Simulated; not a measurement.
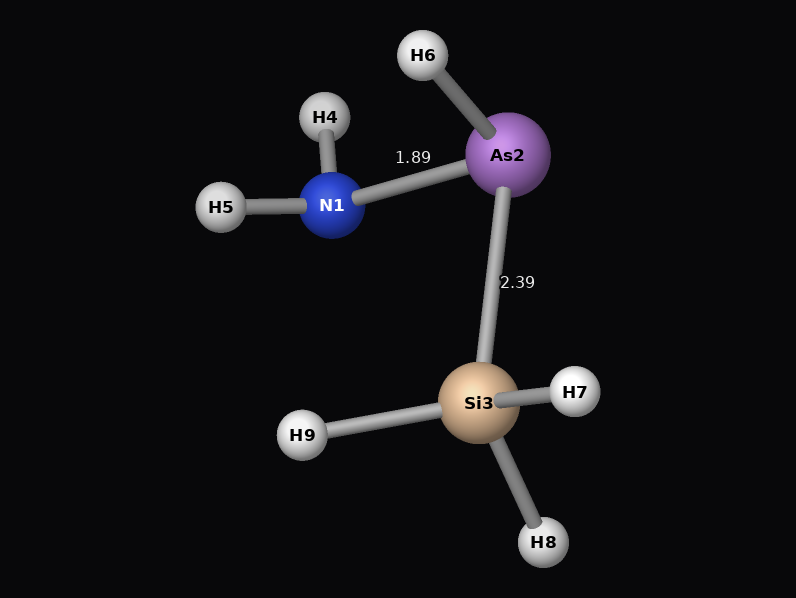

The numbers beside the sticks are distances in Å. Sticks don't show bond order. The computed structure is the end point of a PBE-D4/def2-SVP optimisation. No frequency run is at hand to confirm it as a minimum.

Assign a bond order to each marked bond.

Answer. N1–As2 single; As2–Si3 single.

Write the SMILES.

Answer. N[AsH][SiH3]

A run of the calculation behind this (9 atoms in its input) took 39 s of wall time on 2 threads of Arm Neoverse V1. The host was shared, so the time is rough. The program was a development build.
